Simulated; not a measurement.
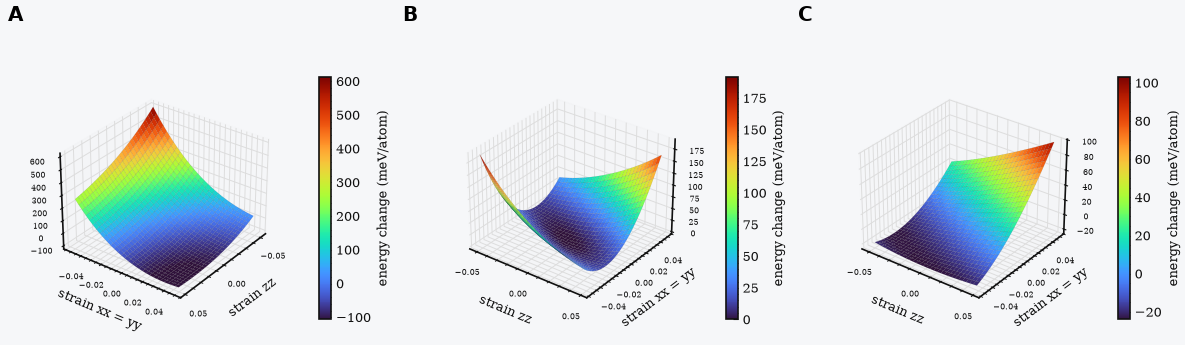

Each panel shows the map of the energy change over strain zz and strain xx = yy for one of these solids: Ca, Im-3m (No. 229), 45.0 Å³/atom; ScPt, Pm-3m (No. 221), 17.5 Å³/atom; TaSnO₃, Pm-3m (No. 221), 11.7 Å³/atom.

Computed with an electronic-structure code: biaxial strain in the xy plane and strain along z of a crystal, fractional coordinates fixed, by plane-wave density functional theory with PAW datasets, free energies less that of the undisturbed cell, pressure positive in compression. Level: PBEsol, no spin polarisation.

Q: Which panel belongs to which solid?

A: A is TaSnO₃ (energy change from −107 meV/atom to 612 meV/atom); B is ScPt (energy change from 0 meV/atom to 191 meV/atom); C is Ca (energy change from −24 meV/atom to 103 meV/atom).

For Ca, limits of the calculation: reference crystal is not relaxed.

For ScPt, limits of the calculation: reference crystal is not relaxed.

For TaSnO₃, limits of the calculation: no spin polarisation, a magnetic state may lie lower; reference crystal is not relaxed.

Timing: 75 of the runs behind this (PBEsol single point) took 3 to 29 s of wall time each (median 8.1 s), on one thread of Arm Neoverse V1 or Arm Neoverse V2. Launch command: `dft run input.yaml --threads 1 --pin off --max-ram 2560MiB --backend cpu --events-out ev --progress --plain --runs-dir out`. The hosts were shared, and the program was a development build.
